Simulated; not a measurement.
# Calculations on C2H4ClFOSi

## 1. Relaxation

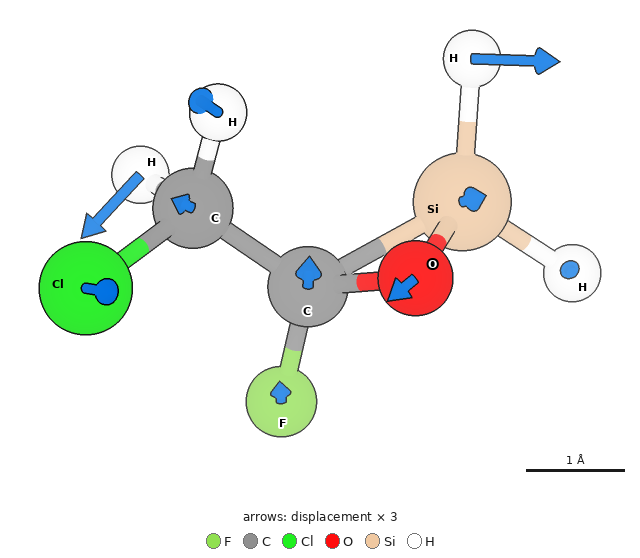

A relaxation of C2H4ClFOSi. The starting structure is drawn; blue arrows show the displacements, magnified 3 times. The two geometries are superimposed by the best rigid fit.

Style: ball-and-stick. Shown from a free direction.

The run was meant to prepare an end point of a later path (hydrogen shift) calculation, from a guessed geometry; whether the relaxed structure still is that end point isn't judged here.

Level of theory: RKS PBE-D4/def2-SVP. Settings: no spin polarisation; force threshold 0.02 eV/Å; at most 50 steps.

> Describe the change and its energy.

The energy falls by 41.9 kJ/mol in 7 geometry steps. The largest force component goes from 2.3 to 0.0065 eV/Å. An H atom moves most after the best rigid fit: 0.33 Å. By element the largest moves are H 0.33 Å, Cl 0.23 Å, O 0.13 Å, C 0.13 Å, Si 0.12 Å, F 0.08 Å. Among the contacts that change: C–Cl 1.727 → 1.807 Å, O–Si 1.671 → 1.735 Å, C–H 1.146 → 1.106 Å, C–C 1.468 → 1.506 Å. Among the angles between lasting bonds that change: F–C–O 119.6° → 112.2°, C–C–Si 119.1° → 125.9°, H–C–H 102.9° → 109.5°. The run took 7.5 s on 2 threads of AMD EPYC 9R45 96-Core Processor (Zen 5), on a shared host, peak memory 0.2 GiB.

## 2. Relaxation

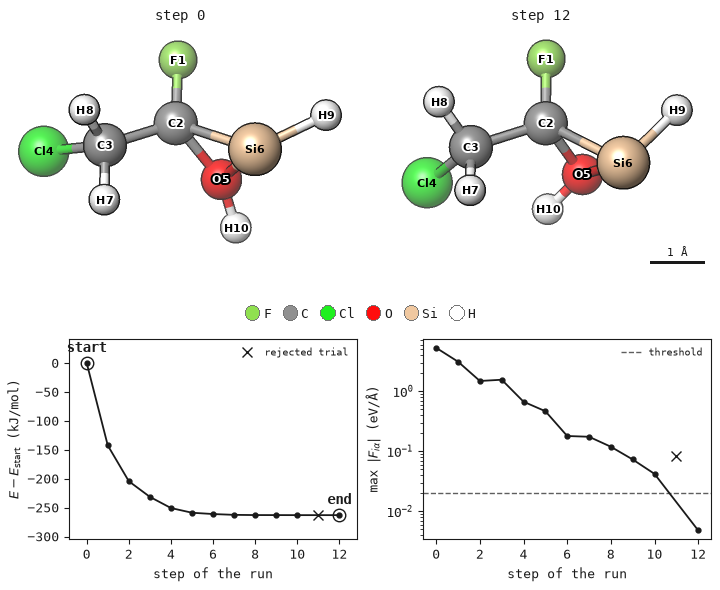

First and last geometry of a relaxation of C₂H₄ClFOSi, with the history of the run. Style: ball-and-stick. Shown at a tilt.

The run was meant to prepare an end point of a later path (hydrogen shift) calculation, from a guessed geometry; whether the relaxed structure still is that end point isn't judged here.

Method: RKS PBE-D4/def2-SVP. Settings: no spin polarisation; force threshold 0.02 eV/Å; at most 50 steps.

### Did the run converge, and what did it change?

It converged. Over 11 accepted moves (12 points after the start) the energy falls by 263.0 kJ/mol. Largest force component: 5.3 eV/Å at the start, 0.0048 eV/Å at the end. The line search rejected the trial step at point 11 of the run, counted from 0. The atom that moves furthest after the best rigid fit is H10 (1.00 Å). By element the largest moves are H 1.00 Å, Cl 0.75 Å, Si 0.42 Å, C 0.28 Å, F 0.27 Å, O 0.21 Å. Near-neighbour distances that change, for instance: O5–Si6 1.671 → 2.075 Å, C3–Cl4 1.727 → 1.832 Å, C2–Si6 1.866 → 1.967 Å, C2–C3 1.468 → 1.509 Å. Among the angles between lasting bonds that change: C2–O5–H10 158.5° → 109.2°, C2–Si6–H9 121.6° → 91.4°, O5–Si6–H9 111.1° → 86.8°.

## 3. Path

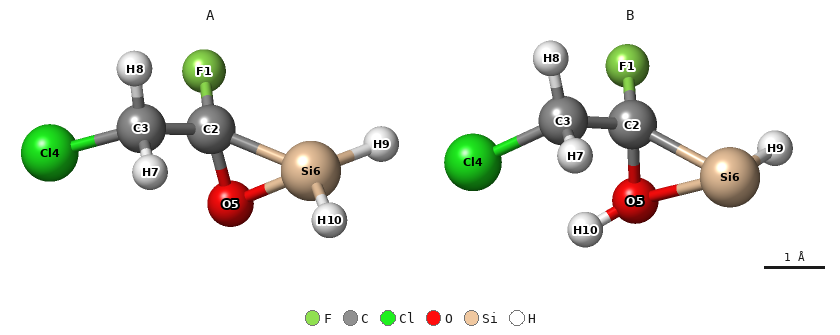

The two relaxed end points of a path for C2H4ClFOSi. Style: ball-and-stick. Shown from a free direction.

Computed with RKS PBE-D4/def2-SVP.

Settings: 5 movable images; climbing image; force threshold 0.03 eV/Å; iteration limit 60.

Start:
```xyz
10

F    -1.8049   -0.3359    0.3249
C    -0.4963   -0.0604    0.0195
C     0.2668   -1.3201   -0.2927
Cl   -0.3474   -2.1208   -1.7912
O    -0.3751    0.9956   -0.9147
Si    0.2405    1.5473    0.6105
H     1.3375   -1.0924   -0.4505
H     0.1616   -2.0397    0.5415
H    -0.6088    2.5412    1.3323
H     1.7090    1.8339    0.6235
```

End:
```xyz
10

F    -1.7413   -0.0545    0.2235
C    -0.3881    0.1095    0.2709
C     0.3268   -1.1729   -0.0786
Cl    0.3402   -1.4680   -1.8868
O    -0.0101    1.1806   -0.6278
Si    0.5728    1.4468    1.3462
H     1.3872   -1.1415    0.2332
H    -0.1800   -2.0322    0.3976
H    -0.7100    2.2809    1.5232
H     0.4855    0.8000   -1.3983
```

What barrier does the band find between them, and by what path?

Answer. The highest point, image 3, lies 202.4 kJ/mol above the start and 103.1 kJ/mol above the end; the end is at +99.3 kJ/mol relative to the start. A hydrogen atom shifts from one atom to another. Breaking: Si6–H10 (1.50 → 1.63 at the top → 2.82 Å). Forming: O5–H10 (2.72 → 1.32 at the top → 0.99 Å). The band converged in 10 iterations. The largest component of the band force went from 22 to 0.02 eV/Å. The climbing image converged on the top of the path. Its vibrational analysis gives one imaginary mode (1321i cm⁻¹), as a transition state must have.

Energies of the converged images:

```
image  path (Å)  E (kJ/mol)
    0      0.00         0.0
    1      0.59        18.9
    2      1.17       112.2
    3      1.76       202.4
    4      2.48       133.7
    5      3.19       105.7
    6      3.91        99.3
```

The geometry at the top of the path:

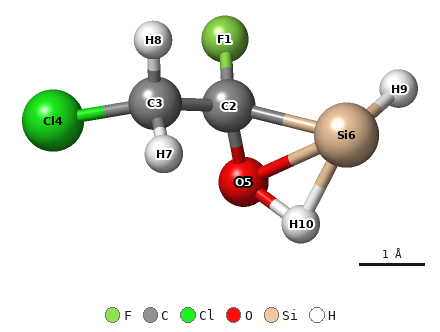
